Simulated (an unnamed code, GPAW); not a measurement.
# Cutoff, mesh and smearing for puckered GeS bilayer, AB, part 2 of 3

Wanted: a convergence study on the slab puckered GeS bilayer, AB. Where a layer proves gapped, the work function hangs on where the smearing puts the Fermi level, and the band edges take its place.

GPAW 26.7.0 and the unnamed code; unnamed-code plane waves; layer without images along its normal, relaxation of atoms and in-plane cell, with D3(BJ) dispersion; PAW set soft_1 (the session's first sound run).

So far. Step 2 (Relaxation): The relaxation lowered the energy of the cell by 0.0912 eV.

## 3. The slab's potential

With the geometry fixed, the planar mean of the potential gives the vacuum level on each side.

This step: GPAW, PAW setups; slab in vacuum (GPAW 26.7.0).

The cell differs from the one that the last finished run ended in (c 39.560 → 25.967 Å).

Contents of run.py:

```python
import json
import numpy as np
from ase import Atoms
from gpaw import GPAW, PW

slab = Atoms(
    ['Ge', 'S', 'S', 'Ge', 'Ge', 'S', 'S', 'Ge'],
    positions=[
        [0.24962, 0.00000, 9.00000],
        [1.88222, 1.84814, 9.22683],
        [4.03880, -0.00000, 11.36168],
        [2.41188, 1.84814, 11.60317],
        [0.26624, 1.84814, 14.36384],
        [1.89317, -0.00000, 14.60533],
        [4.02786, 1.84814, 16.74019],
        [2.39526, 0.00000, 16.96701]],
    cell=[[4.29126, 0.0, 0.0], [0.0, 3.69627, 0.0], [0.0, 0.0, 25.967]],
    pbc=[True, True, False])

slab.calc = GPAW(mode=PW(400), xc='PBE', kpts={'size': (6, 8, 1), 'gamma': True},
                 occupations={'name': 'fermi-dirac', 'width': 0.05}, nbands='200%',
                 convergence={'density': 1e-05}, maxiter=200,
                 poissonsolver={'dipolelayer': 'xy'},
                 symmetry={'tolerance': 1e-3}, txt='slab.txt')
result = {}
energy = slab.get_potential_energy()
fermi = slab.calc.get_fermi_level()
v = slab.calc.get_electrostatic_potential().mean((0, 1)) - fermi
n = slab.calc.get_pseudo_density().mean((0, 1))
L = slab.cell[2, 2]
z = np.arange(len(v)) * L / len(v)
low, high = slab.positions[:, 2].min(), slab.positions[:, 2].max()
below, above = np.interp([low - 6.8, high + 6.8], z, v)
slopes = [np.interp(x, z, np.gradient(v, z)) for x in (low - 6.8, high + 6.8)]
eps = np.array([[slab.calc.get_eigenvalues(k, s) for k in range(len(slab.calc.get_ibz_k_points()))]
                for s in range(slab.calc.get_number_of_spins())]) - fermi
top, bottom = eps[eps < 0].max(), eps[eps > 0].min()
dipole = slab.get_dipole_moment()[2]
print(f'energy {energy:.4f} eV, Fermi level {fermi:.4f} eV, dipole {dipole:.5f} e A')
print(f'potential 6.8 A off the faces, from the Fermi level: lower {below:.4f} eV, upper {above:.4f} eV')
print(f'slope of the potential there: lower {slopes[0]:.5f}, upper {slopes[1]:.5f} eV/A')
print(f'nearest levels on the mesh: {top:.4f} and {bottom:.4f} eV')
print('magnetic moment', round(slab.get_magnetic_moment(), 3))
result.update(energy=energy, fermi=fermi, dipole=dipole, below=below, above=above, slopes=slopes, edges=[top, bottom],
              z=z.tolist(), v=v.tolist(), n=n.tolist(), positions=slab.positions.tolist(),
              forces=slab.get_forces(apply_constraint=False).tolist(), moments=slab.get_magnetic_moments().tolist())
json.dump(result, open('result.json', 'w'))
```

Started as:

```
$ OMP_NUM_THREADS=1 OPENBLAS_NUM_THREADS=1 python run.py
```

Log:

```text
energy -36.3774 eV, Fermi level 0.0304 eV, dipole 0.00323 e A
potential 6.8 A off the faces, from the Fermi level: lower 4.1868 eV, upper 4.1868 eV
slope of the potential there: lower -0.00023, upper 0.00023 eV/A
nearest levels on the mesh: -0.7187 and 0.7006 eV
magnetic moment 0.0
```

Numbers from this step:

| Property | Result |
| --- | --- |
| dipole along the normal | 0.003233 e·Å |
| levels nearest the Fermi level on the mesh | -0.7187, 0.7006 eV from the Fermi level |
| upper work function | 4.187 eV |
| lower work function | 4.187 eV |
| upper ionisation energy | 4.905 eV |

The electrostatic potential energy of an electron (without an applied field's), less the Fermi level, planar mean oscillates, so the rows of the table below give means over windows of 2 Å about each position, cut where the curve ends. Its maxima inside the range that stand out by 2 % of the span (Å: eV): 10.3: 1.05, 13.0: 2.79, 15.7: 1.05. Its minima: 9.2: -19.6, 11.5: -19.7, 14.5: -19.7, 16.8: -19.6.

The electrostatic potential energy of an electron (without an applied field's), less the Fermi level, planar mean by z; means over each step:

```
z (Å)  electrostatic potential energy of an electron (without an applied field's), less the Fermi level, planar mean (eV)
    0                                                                                                                4.19
    2                                                                                                                4.19
    4                                                                                                                4.19
    6                                                                                                                4.16
    8                                                                                                               -1.23
   10                                                                                                               -6.24
   12                                                                                                               -7.34
   14                                                                                                               -7.52
   16                                                                                                               -6.40
   18                                                                                                              -0.867
   20                                                                                                                4.17
   22                                                                                                                4.19
   24                                                                                                                4.19
```

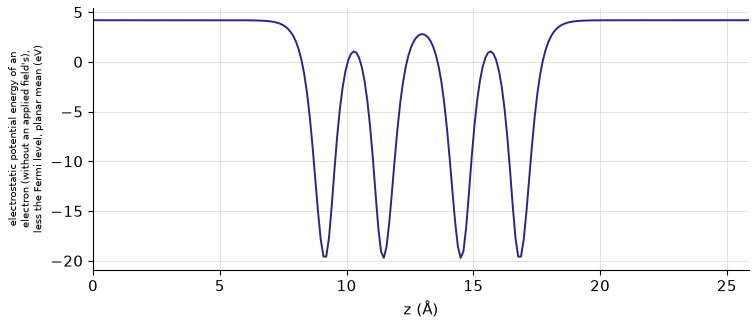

Electrostatic potential energy of an electron (without an applied field's), less the Fermi level, planar mean, plotted against z.

The pseudo valence density, planar mean oscillates, so the rows of the table below give means over windows of 2 Å about each position, cut where the curve ends. Its maxima inside the range that stand out by 2 % of the span (Å: e/Å³): 8.7: 0.323, 9.5: 0.377, 11.0: 0.370, 11.9: 0.314, 14.1: 0.314, 14.9: 0.370, 16.4: 0.377, 17.3: 0.323. Its minima: 9.1: 0.228, 10.4: 0.185, 11.7: 0.242, 13.0: 0.0676, 14.3: 0.242, 15.6: 0.185, 16.9: 0.228.

Pseudo valence density, planar mean against z; means over each step:

```
z (Å)  pseudo valence density, planar mean (e/Å³)
    4                                      3.1e-6
    6                                     0.00101
    8                                       0.134
   10                                       0.269
   12                                       0.227
   14                                       0.231
   16                                       0.267
   18                                       0.130
   20                                      9.0e-4
   22                                      2.8e-6
```

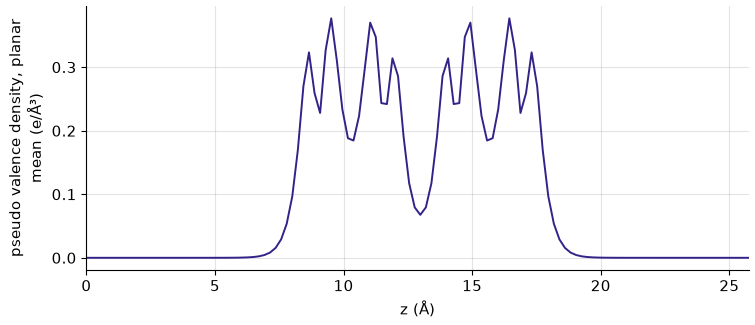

Pseudo valence density, planar mean, plotted against z.

Force by atom:

```
atom  x (eV/Å)  y (eV/Å)  z (eV/Å)    size
 Ge1   -0.0093    0.0000   -0.0551  0.0558
  S2    0.0187    0.0000   -0.0360  0.0406
  S3   -0.0067    0.0000    0.0279  0.0286
 Ge4   -0.0025    0.0000   -0.0146  0.0149
 Ge5   -0.0024    0.0000    0.0147  0.0149
  S6   -0.0067    0.0000   -0.0279  0.0287
  S7    0.0187    0.0000    0.0360  0.0406
 Ge8   -0.0094    0.0000    0.0550  0.0558
```

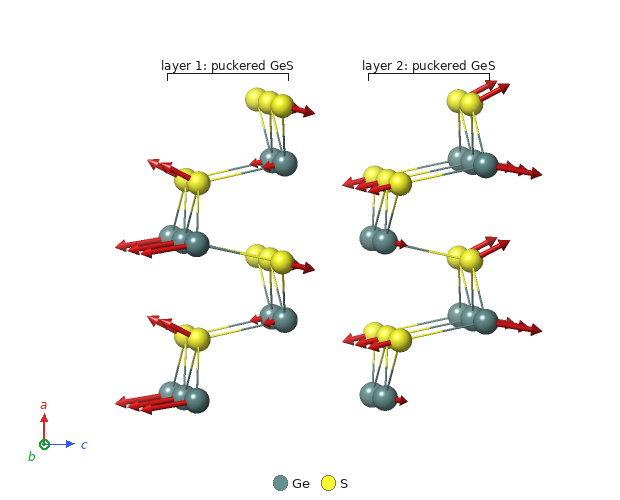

Force as arrows, the longest 0.0558 eV/Å. 2×2×1 cells are drawn. Some periodic images of atoms are drawn too.

The layer is gapped, so the Fermi level lies somewhere inside the gap, set by smearing and numerics, and these work functions are no property of the material; the band edges below the vacuum level are. The potential is flat to 2.3e-4 eV/Å where it is read, so the vacuum is wide enough. The geometry is the other program's minimum (found with a dispersion term); here the largest force on a free atom is 0.056 eV/Å.

## 4. Cutoff 200

The cutoff limits how sharply the smooth valence waves can vary, which tells mostly near the atoms.

run.py, as its differences from that of step 3:

```diff
@@ -19,3 +19,3 @@
 
-slab.calc = GPAW(mode=PW(400), xc='PBE', kpts={'size': (6, 8, 1), 'gamma': True},
+slab.calc = GPAW(mode=PW(200), xc='PBE', kpts={'size': (6, 8, 1), 'gamma': True},
                  occupations={'name': 'fermi-dirac', 'width': 0.05}, nbands='200%',
```

Log:

```text
energy -36.2039 eV, Fermi level 0.0359 eV, dipole 0.00323 e A
potential 6.8 A off the faces, from the Fermi level: lower 4.1832 eV, upper 4.1832 eV
slope of the potential there: lower -0.00023, upper 0.00023 eV/A
nearest levels on the mesh: -0.7220 and 0.7037 eV
magnetic moment 0.0
```

The run finished. A setting was moved off its sound value on purpose, so it serves as a test and not as the result.

The fault put into the input: a cutoff under that of the base run: the energy of the cell lies 0.17 eV from the base value, and the gap on the mesh is 1.43 eV against 1.42 (ecut = 200).

The two runs compared:

```
                     quantity   this run  sound run  difference
dipole along the normal (e·Å)  0.0032292  0.0032331     -3.9e-6
     upper work function (eV)     4.1832     4.1868    -0.00354
     lower work function (eV)     4.1832     4.1868    -0.00358
 upper ionisation energy (eV)     4.9052     4.9055     -2.7e-4
```

## 5. Cutoff 300

The cutoff limits how sharply the smooth valence waves can vary, which tells mostly near the atoms.

run.py, as its differences from that of step 4:

```diff
@@ -19,3 +19,3 @@
 
-slab.calc = GPAW(mode=PW(200), xc='PBE', kpts={'size': (6, 8, 1), 'gamma': True},
+slab.calc = GPAW(mode=PW(300), xc='PBE', kpts={'size': (6, 8, 1), 'gamma': True},
                  occupations={'name': 'fermi-dirac', 'width': 0.05}, nbands='200%',
```

Log:

```text
energy -36.3049 eV, Fermi level 0.0312 eV, dipole 0.00323 e A
potential 6.8 A off the faces, from the Fermi level: lower 4.1865 eV, upper 4.1865 eV
slope of the potential there: lower -0.00017, upper 0.00017 eV/A
nearest levels on the mesh: -0.7184 and 0.7004 eV
magnetic moment 0.0
```

The run finished. A setting was moved off its sound value on purpose, so it serves as a test and not as the result.

The fault put into the input: a cutoff under that of the base run: the energy of the cell lies 0.073 eV from the base value, and the gap on the mesh is 1.42 eV against 1.42 (ecut = 300).

Side by side:

```
                     quantity   this run  sound run  difference
dipole along the normal (e·Å)  0.0032320  0.0032331     -1.1e-6
     upper work function (eV)     4.1865     4.1868     -2.7e-4
     lower work function (eV)     4.1865     4.1868     -2.8e-4
 upper ionisation energy (eV)     4.9050     4.9055     -5.1e-4
```

## 6. Cutoff 700: ecut = 700

The cutoff limits how sharply the smooth valence waves can vary, which tells mostly near the atoms.

run.py, as its differences from that of step 5:

```diff
@@ -19,3 +19,3 @@
 
-slab.calc = GPAW(mode=PW(300), xc='PBE', kpts={'size': (6, 8, 1), 'gamma': True},
+slab.calc = GPAW(mode=PW(700), xc='PBE', kpts={'size': (6, 8, 1), 'gamma': True},
                  occupations={'name': 'fermi-dirac', 'width': 0.05}, nbands='200%',
```

Log:

```text
energy -36.4474 eV, Fermi level 0.0300 eV, dipole 0.00324 e A
potential 6.8 A off the faces, from the Fermi level: lower 4.1870 eV, upper 4.1870 eV
slope of the potential there: lower -0.00022, upper 0.00022 eV/A
nearest levels on the mesh: -0.7182 and 0.7000 eV
magnetic moment 0.0
```

This step gave:

```
dipole along the normal                    : 0.003235 e·Å
levels nearest the Fermi level on the mesh : -0.7182, 0.7000 eV from the Fermi level
```

The electrostatic potential energy of an electron (without an applied field's), less the Fermi level, planar mean oscillates, so the rows of the table below give means over windows of 2 Å about each position, cut where the curve ends. Its maxima inside the range that stand out by 2 % of the span (Å: eV): 10.3: 1.05, 13.0: 2.79, 15.7: 1.05. Its minima: 9.2: -19.8, 11.4: -19.7, 14.5: -19.7, 16.8: -19.8.

Electrostatic potential energy of an electron (without an applied field's), less the Fermi level, planar mean against z; means over each step:

```
z (Å)  electrostatic potential energy of an electron (without an applied field's), less the Fermi level, planar mean (eV)
    0                                                                                                                4.19
    2                                                                                                                4.19
    4                                                                                                                4.19
    6                                                                                                                4.17
    8                                                                                                               -1.23
   10                                                                                                               -6.27
   12                                                                                                               -7.33
   14                                                                                                               -7.54
   16                                                                                                               -6.39
   18                                                                                                              -0.870
   20                                                                                                                4.17
   22                                                                                                                4.19
   24                                                                                                                4.19
```

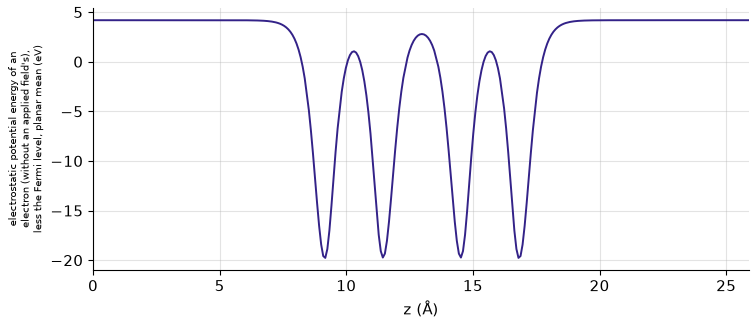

Electrostatic potential energy of an electron (without an applied field's), less the Fermi level, planar mean against z.

The pseudo valence density, planar mean oscillates, so the rows of the table below give means over windows of 2 Å about each position, cut where the curve ends. Its maxima inside the range that stand out by 2 % of the span (Å: e/Å³): 8.6: 0.321, 9.4: 0.370, 11.0: 0.370, 12.0: 0.316, 14.0: 0.316, 14.9: 0.370, 16.6: 0.370, 17.4: 0.321. Its minima: 9.1: 0.228, 10.2: 0.183, 11.5: 0.229, 13.0: 0.0677, 14.4: 0.229, 15.7: 0.183, 16.9: 0.228.

Pseudo valence density, planar mean against z; means over each step:

```
z (Å)  pseudo valence density, planar mean (e/Å³)
    4                                      3.0e-6
    6                                      9.6e-4
    8                                       0.134
   10                                       0.268
   12                                       0.228
   14                                       0.232
   16                                       0.266
   18                                       0.131
   20                                      8.7e-4
   22                                      2.8e-6
```

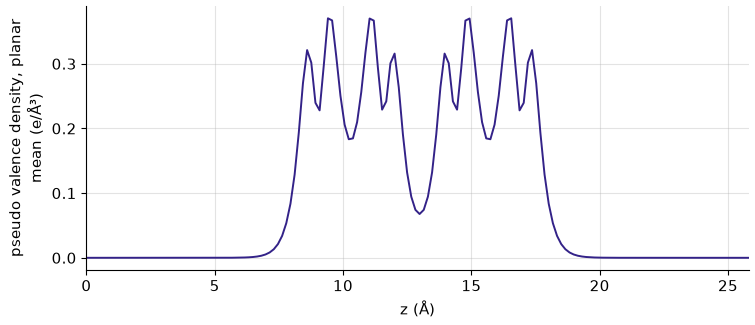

Pseudo valence density, planar mean, plotted against z.

Force by atom:

```
atom  x (eV/Å)  y (eV/Å)  z (eV/Å)    size
 Ge1   -0.0099    0.0000   -0.0548  0.0557
  S2    0.0194    0.0000   -0.0367  0.0415
  S3   -0.0062    0.0000    0.0284  0.0291
 Ge4   -0.0032    0.0000   -0.0149  0.0153
 Ge5   -0.0031    0.0000    0.0146  0.0149
  S6   -0.0063    0.0000   -0.0287  0.0293
  S7    0.0194    0.0000    0.0368  0.0416
 Ge8   -0.0099    0.0000    0.0550  0.0559
```

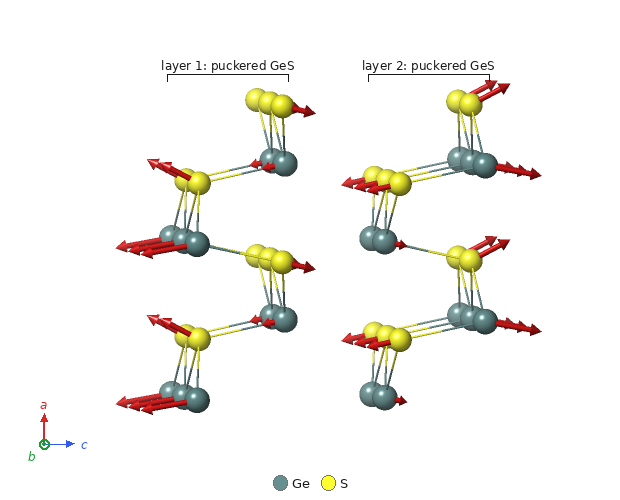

Force as arrows, the longest 0.0559 eV/Å. 2×2×1 cells are drawn. Some periodic images of atoms are drawn too.

The highest filled level lies 0.718 eV under the Fermi level, so the ionisation energy from the upper face is 4.187 + 0.718 = 4.905 eV, against 4.905 eV in the base run.

## 7. K mesh 2×3

The mesh in the plane samples the bands: a metal's Fermi level needs it dense, and band edges must lie on it.

run.py, as its differences from that of step 6:

```diff
@@ -19,3 +19,3 @@
 
-slab.calc = GPAW(mode=PW(700), xc='PBE', kpts={'size': (6, 8, 1), 'gamma': True},
+slab.calc = GPAW(mode=PW(400), xc='PBE', kpts={'size': (2, 3, 1), 'gamma': True},
                  occupations={'name': 'fermi-dirac', 'width': 0.05}, nbands='200%',
```

Log:

```text
energy -36.3123 eV, Fermi level 0.0363 eV, dipole 0.00322 e A
potential 6.8 A off the faces, from the Fermi level: lower 4.1664 eV, upper 4.1665 eV
slope of the potential there: lower -0.00023, upper 0.00023 eV/A
nearest levels on the mesh: -0.7030 and 0.7042 eV
magnetic moment 0.0
```

The run finished with changed settings (kpts = [2, 3]); it serves as a test.

The two runs compared:

```
                     quantity   this run  sound run  difference
dipole along the normal (e·Å)  0.0032248  0.0032331     -8.3e-6
     upper work function (eV)     4.1665     4.1868     -0.0203
     lower work function (eV)     4.1664     4.1868     -0.0204
 upper ionisation energy (eV)     4.8695     4.9055     -0.0359
```

The two runs differ clearly in the upper ionisation energy: 4.87 eV against 4.91 eV.

## 8. K mesh 4×5

The mesh in the plane samples the bands: a metal's Fermi level needs it dense, and band edges must lie on it.

run.py, as its differences from that of step 7:

```diff
@@ -19,3 +19,3 @@
 
-slab.calc = GPAW(mode=PW(400), xc='PBE', kpts={'size': (2, 3, 1), 'gamma': True},
+slab.calc = GPAW(mode=PW(400), xc='PBE', kpts={'size': (4, 5, 1), 'gamma': True},
                  occupations={'name': 'fermi-dirac', 'width': 0.05}, nbands='200%',
```

Log:

```text
energy -36.3981 eV, Fermi level 0.0177 eV, dipole 0.00324 e A
potential 6.8 A off the faces, from the Fermi level: lower 4.1978 eV, upper 4.1977 eV
slope of the potential there: lower -0.00023, upper 0.00023 eV/A
nearest levels on the mesh: -0.7065 and 0.7144 eV
magnetic moment 0.0
```

The run finished with changed settings (kpts = [4, 5]); it serves as a test.

The two runs compared:

```
                     quantity   this run  sound run  difference
dipole along the normal (e·Å)  0.0032400  0.0032331      6.9e-6
     upper work function (eV)     4.1977     4.1868      0.0109
     lower work function (eV)     4.1978     4.1868      0.0110
 upper ionisation energy (eV)     4.9042     4.9055    -0.00123
```

[end of part 2 of 3]

[Logs are printed without paths, hosts, clocks, repeated set-up lines and the standing remarks that a program may print on its own settings, such as how far it seeks lower states.]

[Hosts, paths, dates, database ids (printed as entryN), source tags and the programs' standing remarks are cut or masked in the printed files.]
